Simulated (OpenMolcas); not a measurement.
**GeH₃S: single-point calculation (part 1 of 4)**

The run: single-point calculation of GeH₃S, multiplicity 2. Method and program: CCSD(T)/6-31G*, ROHF (OpenMolcas 26.06).

The geometry comes from this level: PBE0-D4/def2-TZVP.

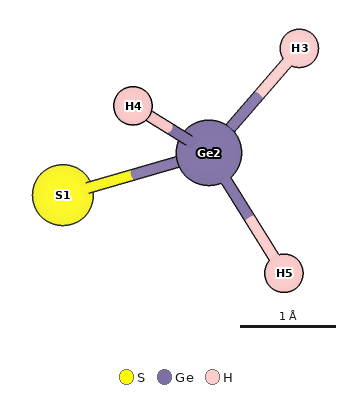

*The structure (ball-and-stick view, seen at a tilt; atoms are numbered from 1 in the order of the input). Sticks mark near contacts.*

### Key numbers

- outcome: converged
- total energy: −2474.690226 hartree
- SCF energy: −2474.317476 hartree
- CCSD energy: −2474.682261 hartree
- correlation energy: −0.372750 hartree
- (T) correction: −0.007965 hartree
- basis functions: 56
- hardware: 1 thread of Arm Neoverse V1, 24 GiB of memory available, shared host
- wall time: 12 s
- peak memory: 0.39 GiB

### Input
```
&GATEWAY
  BasLib = $CurrDir
  BasisSet
  S.6-31Gs....
  S1 1.402000 -0.324400 1.480500 angstrom
  End of Basis
  BasisSet
  Ge.6-31Gs....
  Ge2 -0.107800 0.003300 -0.099700 angstrom
  End of Basis
  BasisSet
  H.6-31Gs....
  H3 -1.018500 1.187500 0.257300 angstrom
  H4 0.717800 0.325900 -1.356400 angstrom
  H5 -0.943600 -1.265900 -0.323200 angstrom
  End of Basis

&SEWARD

&SCF
  UHF
  Spin = 2
  Thresholds = 1e-10 1e-07 1e-07 1e-05
  PrOrbitals = 1 2

&RASSCF
  FileOrb = $Project.UnaOrb
  Spin = 2
  Nactel = 1 0 0
  Inactive = 25
  Ras2 = 1
  OutOrbitals = Canonical
  OrbListing = Nothing

&MOTRA
  JobIph
  Frozen = 14

&CCSDT
  CCT
  Triples = 3
  Iterations = 80
  Accuracy = 1e-08
  Extrapolation = 5 4
```

Command:
```bash
export MOLCAS_MEM=1860
pymolcas mol.input > mol.log
```

### What the program printed
```
--- Start Module: gateway ---

                                              &GATEWAY

                       available to each process: 1.9 GB of memory, 1 thread

 Basis Set     1 Label: S.6-31GS....
 Basis set is read from library:.
 basistype.tbl is not found

 Basis Set     2 Label: GE.6-31GS....
 Basis set is read from library:.
 basistype.tbl is not found

 Basis Set     3 Label: H.6-31GS....
 Basis set is read from library:.
 basistype.tbl is not found

++    Symmetry information:
      ---------------------

                    Character Table for C1

                             E
                    a        1  x, y, xy, Rz, z, xz, Ry, yz, Rx, I
--

++    Basis set information:
      ----------------------

      Basis set label: S.6-31GS.........

      Electronic valence basis set:
      ------------------
      Associated Effective Charge  16.000000 au
      Associated Actual Charge     16.000000 au
      Nuclear Model: Point charge

      Shell  nPrim  nBasis  Cartesian Spherical Contaminant
         s      16       4        X
         p      10       3        X
         d       1       1                 X

      Basis set label: GE.6-31GS.........

      Electronic valence basis set:
      ------------------
      Associated Effective Charge  32.000000 au
      Associated Actual Charge     32.000000 au
      Nuclear Model: Point charge

      Shell  nPrim  nBasis  Cartesian Spherical Contaminant
         s      22       5        X
         p      16       4        X
         d       5       3                 X

      Basis set label: H.6-31GS.........

      Electronic valence basis set:
      ------------------
      Associated Effective Charge   1.000000 au
      Associated Actual Charge      1.000000 au
      Nuclear Model: Point charge

      Shell  nPrim  nBasis  Cartesian Spherical Contaminant
         s       4       2        X
--

++    Molecular structure info:
      -------------------------

                    ************************************************
                    **** Cartesian Coordinates / bohr, angstrom ****
                    ************************************************

     Center  Label                x              y              z                     x              y              z
        1      S1               2.649396      -0.613027       2.797740              1.402000      -0.324400       1.480500
        2      GE2             -0.203712       0.006236      -0.188406             -0.107800       0.003300      -0.099700
        3      H3              -1.924686       2.244050       0.486227             -1.018500       1.187500       0.257300
        4      H4               1.356445       0.615862      -2.563225              0.717800       0.325900      -1.356400
        5      H5              -1.783146      -2.392204      -0.610759             -0.943600      -1.265900      -0.323200

                    ***************************************
                    *    InterNuclear Distances / bohr    *
                    ***************************************

               1 S1            2 GE2           3 H3            4 H4            5 H5
    1 S1       0.000000
    2 GE2      4.176216        0.000000
    3 H3       5.867556        2.902531        0.000000
    4 H4       5.649940        2.906114        4.766128        0.000000
    5 H5       5.867773        2.902673        4.766368        4.766300        0.000000

                    *******************************************
                    *    InterNuclear Distances / angstrom    *
                    *******************************************

               1 S1            2 GE2           3 H3            4 H4            5 H5
    1 S1       0.000000
    2 GE2      2.209958        0.000000
    3 H3       3.104977        1.535953        0.000000
    4 H4       2.989820        1.537849        2.522126        0.000000
    5 H5       3.105092        1.536028        2.522253        2.522217        0.000000

                    **************************************
                    *    Valence Bond Angles / degree    *
                    **************************************
                          Atom centers                 Phi
                      3 H3       2 GE2      4 H4       110.27
                      3 H3       2 GE2      5 H5       110.38
                      4 H4       2 GE2      5 H5       110.28
--

            Nuclear Potential Energy            164.57440735 au

--- Stop Module: gateway /rc=_RC_ALL_IS_WELL_ ---

--- Start Module: seward ---

                                              &SEWARD

                       available to each process: 1.9 GB of memory, 1 thread

               SEWARD will generate:
                  Multipole Moment integrals up to order  2
                  Kinetic Energy integrals
                  Nuclear Attraction integrals (point charge)
                  One-Electron Hamiltonian integrals
                  Velocity integrals
                  Orbital angular momentum around (  0.6177  -0.1714   0.6685 )
                  Velocity quadrupole around (  0.6177  -0.1714   0.6685 )
                  Two-Electron Repulsion integrals

                   Integrals are discarded if absolute value <: 1.00E-14
                   Integral cutoff threshold is set to       <: 1.00E-16

            Nuclear Potential Energy            164.57440735 au

      Basis set specifications :
      Symmetry species         a
      Basis functions           56

--- Stop Module: seward /rc=_RC_ALL_IS_WELL_ ---
--- Module seward spent 1 second ---

--- Start Module: scf ---

                                                &SCF

                       available to each process: 1.9 GB of memory, 1 thread

++    Input section:
      --------------

      Header of the integral files:

      Cartesian coordinates in angstrom:
      -----------------------------------------------------
      No.  Label        X            Y            Z
      -----------------------------------------------------
       1   S1         1.40200000  -0.32440000   1.48050000
       2   GE2       -0.10780000   0.00330000  -0.09970000
       3   H3        -1.01850000   1.18750000   0.25730000
       4   H4         0.71780000   0.32590000  -1.35640000
       5   H5        -0.94360000  -1.26590000  -0.32320000
      -----------------------------------------------------
      Nuclear repulsion energy =  164.57440735
--

++    Orbital specifications:
      -----------------------

      Symmetry species               1
                                     a
      Frozen orbitals                0
      Occupied orbitals alpha       26
      Occupied orbitals beta        25
      Secondary orbitals alpha      30
      Secondary orbitals beta       31
      Deleted orbitals               0
      Total number of orbitals      56
      Number of basis functions     56
--

      Molecular charge                           0.000

++    Optimization specifications:
      ----------------------------

      SCF Algorithm: Conventional USCF
      D(i)-D(i-1) density differences are used
      Number of density matrices in core                 5
      Maximum number of NDDO SCF iterations            400
      Maximum number of HF SCF iterations              400
      Threshold for SCF energy change             1.00E-10
      Threshold for density matrix                1.00E-07
      Threshold for Fock matrix                   1.00E-07
      Threshold for linear dependence             1.00E-09
      Threshold at which DIIS is turned on        1.50E-01
      Maximum depth in the DIIS procedure                5
      Maximum depth in the BFGS Hessian update          30
      Threshold at which QNR/C2DIIS is turned on  7.50E-02
      Threshold for Norm(delta) (QNR/C2DIIS)      1.00E-05
      All orbitals punched on: UHFORB
--

      Input vectors read from INPORB
      Orbital file label: *Guess orbitals

++ Convergence information
                               UHF SCF        iterations: Energy and convergence statistics

Iter     Tot. SCF        One-elec.       Two-elec.     Energy      Max Dij or  Max Fij      DNorm      TNorm      AccCon     Time
         Energy          Energy          Energy        Change      Delta Norm                                                in Sec.

 The total and one-electron energies are shifted by a value of      2000. a.u.

   1  -474.142585707 -1766.447587113  1127.730594061   0.00E+00    2.28E-01*   2.51E-01*    1.10E+01   3.03E+02   None         0.
   2  -474.305661115 -1775.995640361  1137.115571901  -1.63E-01*   7.90E-02*   2.64E-02*    1.49E+00   3.04E+02   EDIIS        0.
   3  -474.318411019 -1772.378403223  1133.485584859  -1.27E-02*   5.78E-02*   1.42E-02*    4.30E-01   3.04E+02   c2DIIS       0.
   4  -474.320748226 -1773.796347290  1134.901191720  -2.34E-03*   3.76E-02*   6.49E-03*    1.22E-01   3.04E+02   QNRc2DIIS    0.
   5  -474.321086454 -1773.628030974  1134.732537175  -3.38E-04*   3.53E-02*   2.93E-03*    4.72E-02   3.04E+02   QNRc2DIIS    0.
   6  -474.321180804 -1773.760786327  1134.865198178  -9.43E-05*   4.73E-03*   1.17E-03*    4.37E-02   3.04E+02   QNRc2DIIS    0.
   7  -474.321191339 -1773.699209490  1134.803610806  -1.05E-05*   9.09E-03*   6.87E-04*    6.84E-03   3.04E+02   QNRc2DIIS    0.
   8  -474.321199721 -1773.675075152  1134.779468086  -8.38E-06*   5.46E-03*   4.80E-04*    1.18E-02   3.04E+02   QNRc2DIIS    0.
   9  -474.321201776 -1773.676504328  1134.780895207  -2.05E-06*   5.10E-03*   4.46E-04*    6.70E-03   3.04E+02   QNRc2DIIS    0.
  10  -474.321203158 -1773.703743857  1134.808133354  -1.38E-06*   6.07E-04*   1.06E-04*    5.92E-03   3.04E+02   QNRc2DIIS    0.
  11  -474.321203239 -1773.700441222  1134.804830638  -8.12E-08*   8.80E-04*   4.07E-05*    7.57E-04   3.04E+02   QNRc2DIIS    0.
  12  -474.321203284 -1773.697610800  1134.802000171  -4.45E-08*   1.11E-04*   1.59E-05*    1.16E-03   3.04E+02   QNRc2DIIS    0.
  13  -474.321203286 -1773.697808455  1134.802197824  -2.15E-09*   1.05E-04*   1.23E-05*    1.74E-04   3.04E+02   QNRc2DIIS    0.
  14  -474.321203287 -1773.698404860  1134.802794227  -1.38E-09*   6.36E-06    1.18E-06*    1.95E-04   3.04E+02   QNRc2DIIS    0.
  15  -474.321203287 -1773.698415609  1134.802804976  -1.59E-11    7.94E-06    4.87E-07*    1.06E-05   3.04E+02   QNRc2DIIS    0.
  16  -474.321203287 -1773.698401053  1134.802790420  -8.19E-12    1.08E-06    1.37E-07*    1.25E-05   3.04E+02   QNRc2DIIS    0.
  17  -474.321203287 -1773.698402028  1134.802791396   4.55E-12*   6.10E-07    1.37E-07*    1.65E-06   3.04E+02   QNRc2DIIS    0.
  18  -474.321203287 -1773.698402750  1134.802792118  -2.27E-12    1.96E-07    1.36E-07*    8.73E-07   3.04E+02   QNRc2DIIS    0.
  19  -474.321203287 -1773.698403278  1134.802792646   9.55E-12*   1.29E-06    1.36E-07*    2.66E-07   3.04E+02   QNRc2DIIS    0.
  20  -474.321203287 -1773.698403314  1134.802792682  -7.73E-12    8.51E-07    1.36E-07*    1.86E-06   3.04E+02   QNRc2DIIS    0.
  21  -474.321203287 -1773.698404544  1134.802793911  -2.73E-12    4.75E-07    1.36E-07*    1.29E-06   3.04E+02   QNRc2DIIS    0.
  22  -474.321203287 -1773.698404578  1134.802793946   3.18E-12*   3.37E-07    1.36E-07*    6.19E-07   3.04E+02   QNRc2DIIS    0.
  23  -474.321203287 -1773.698404522  1134.802793890  -2.73E-12    2.89E-07    1.36E-07*    4.17E-07   3.04E+02   QNRc2DIIS    0.
  24  -474.321203287 -1773.698404513  1134.802793880   1.82E-12*   3.14E-07    1.35E-07*    3.44E-07   3.04E+02   QNRc2DIIS    0.
  25  -474.321203287 -1773.698404495  1134.802793862  -5.91E-12    1.88E-07    1.35E-07*    3.72E-07   3.04E+02   QNRc2DIIS    0.
  26  -474.321203287 -1773.698404583  1134.802793951   1.05E-11*   3.03E-07    1.35E-07*    2.05E-07   3.04E+02   QNRc2DIIS    0.
  27  -474.321203287 -1773.698404586  1134.802793954  -4.09E-12    2.72E-07    1.35E-07*    3.44E-07   3.04E+02   QNRc2DIIS    0.
  28  -474.321203287 -1773.698404588  1134.802793955  -4.09E-12    2.62E-07    1.35E-07*    3.01E-07   3.04E+02   QNRc2DIIS    0.
  29  -474.321203287 -1773.698404588  1134.802793956   3.64E-12*   2.59E-07    1.35E-07*    2.85E-07   3.04E+02   QNRc2DIIS    0.
  30  -474.321203287 -1773.698404587  1134.802793955   1.82E-12*   2.50E-07    1.35E-07*    2.78E-07   3.04E+02   QNRc2DIIS    0.
  31  -474.321203287 -1773.698404587  1134.802793954   3.64E-12*   2.64E-07    1.34E-07*    2.66E-07   3.04E+02   QNRc2DIIS    0.
  32  -474.321203287 -1773.698404579  1134.802793947  -1.82E-12    2.58E-07    1.34E-07*    2.82E-07   3.04E+02   QNRc2DIIS    0.
  33  -474.321203287 -1773.698404573  1134.802793941  -1.82E-12    2.55E-07    1.34E-07*    2.72E-07   3.04E+02   QNRc2DIIS    0.
  34  -474.321203287 -1773.698404568  1134.802793935   9.09E-13*   2.55E-07    1.34E-07*    2.69E-07   3.04E+02   QNRc2DIIS    0.
  35  -474.321203287 -1773.698404541  1134.802793909  -2.27E-12    2.54E-07    1.34E-07*    2.67E-07   3.04E+02   QNRc2DIIS    0.
  36  -474.321203287 -1773.698404513  1134.802793881   2.73E-12*   2.55E-07    1.34E-07*    2.66E-07   3.04E+02   QNRc2DIIS    0.
  37  -474.321203287 -1773.698404488  1134.802793855  -1.36E-12    2.54E-07    1.33E-07*    2.66E-07   3.04E+02   QNRc2DIIS    0.
  38  -474.321203287 -1773.698404489  1134.802793857  -9.09E-13    2.53E-07    1.33E-07*    2.64E-07   3.04E+02   QNRc2DIIS    0.
  39  -474.321203287 -1773.698404497  1134.802793864  -2.27E-12    2.53E-07    1.33E-07*    2.63E-07   3.04E+02   QNRc2DIIS    0.
  40  -474.321203287 -1773.698404504  1134.802793871   0.00E+00    2.52E-07    1.33E-07*    2.62E-07   3.04E+02   QNRc2DIIS    0.
  41  -474.321203287 -1773.698404492  1134.802793859   4.09E-12*   2.52E-07    1.33E-07*    2.62E-07   3.04E+02   QNRc2DIIS    0.
  42  -474.321203287 -1773.698404493  1134.802793860  -2.73E-12    2.52E-07    1.33E-07*    2.61E-07   3.04E+02   QNRc2DIIS    0.
  43  -474.321203287 -1773.698404492  1134.802793860   4.55E-12*   2.51E-07    1.33E-07*    2.61E-07   3.04E+02   QNRc2DIIS    0.
  44  -474.321203287 -1773.698404445  1134.802793813   9.09E-13*   2.51E-07    1.32E-07*    2.61E-07   3.04E+02   QNRc2DIIS    0.
  45  -474.321203287 -1773.698404452  1134.802793819   1.82E-12*   2.51E-07    1.32E-07*    2.60E-07   3.04E+02   QNRc2DIIS    0.
  46  -474.321203287 -1773.698404459  1134.802793826   1.36E-12*   2.50E-07    1.32E-07*    2.59E-07   3.04E+02   QNRc2DIIS    0.
  47  -474.321203287 -1773.698404463  1134.802793831  -8.64E-12    2.50E-07    1.32E-07*    2.59E-07   3.04E+02   QNRc2DIIS    0.
  48  -474.321203287 -1773.698404467  1134.802793834   9.09E-13*   2.50E-07    1.32E-07*    2.58E-07   3.04E+02   QNRc2DIIS    0.
  49  -474.321203287 -1773.698404471  1134.802793838   9.09E-13*   2.49E-07    1.32E-07*    2.58E-07   3.04E+02   QNRc2DIIS    0.
  50  -474.321203287 -1773.698404468  1134.802793835   6.37E-12*   2.49E-07    1.31E-07*    2.58E-07   3.04E+02   QNRc2DIIS    0.
  51  -474.321203287 -1773.698404466  1134.802793834  -5.00E-12    2.49E-07    1.31E-07*    2.57E-07   3.04E+02   QNRc2DIIS    0.
  52  -474.321203287 -1773.698404466  1134.802793833   9.09E-13*   2.48E-07    1.31E-07*    2.57E-07   3.04E+02   QNRc2DIIS    0.
  53  -474.321203287 -1773.698404465  1134.802793833  -4.09E-12    2.48E-07    1.31E-07*    2.57E-07   3.04E+02   QNRc2DIIS    0.
  54  -474.321203287 -1773.698404466  1134.802793833   4.55E-13*   2.48E-07    1.31E-07*    2.56E-07   3.04E+02   QNRc2DIIS    0.
  55  -474.321203287 -1773.698404467  1134.802793834   5.00E-12*   2.48E-07    1.31E-07*    2.56E-07   3.04E+02   QNRc2DIIS    0.
  56  -474.321203287 -1773.698404467  1134.802793834  -5.91E-12    2.47E-07    1.31E-07*    2.56E-07   3.04E+02   QNRc2DIIS    0.
  57  -474.321203287 -1773.698404467  1134.802793834  -4.55E-13    2.13E-04*   1.30E-07*    2.55E-07   3.04E+02   QNRc2DIIS    0.
  58  -474.321203287 -1773.698404525  1134.802793892  -1.46E-11    2.84E-08    1.44E-09     2.20E-04   3.04E+02   QNRc2DIIS    0.

       Convergence after  58 Iterations
--

 *****************************************************************************************************************************
 *                                             SCF/KS-DFT Program, Final results                                             *
 *                                                       Final Results                                                       *
 *****************************************************************************************************************************

::    Total SCF energy                              -2474.3212032874
      One-electron energy                           -3773.6984045246
      Two-electron energy                            1134.8027938920
      Nuclear repulsion energy                        164.5744073451
      Kinetic energy (interpolated)                  2473.8661235115
      Virial theorem                                    1.0001839549
      Total spin, S(S+1)                                0.7576693960
      Total spin, S                                     0.5038273736
      Max non-diagonal density matrix element           0.0000000240
      Max non-diagonal Fock matrix element              0.0000000044

      All orbitals with orbital energies smaller than  E(LUMO)+0.5 are printed

++    Molecular orbitals:
      -------------------

      Title: UHF orbitals (alpha)

      Molecular orbitals for symmetry species 1: a
```
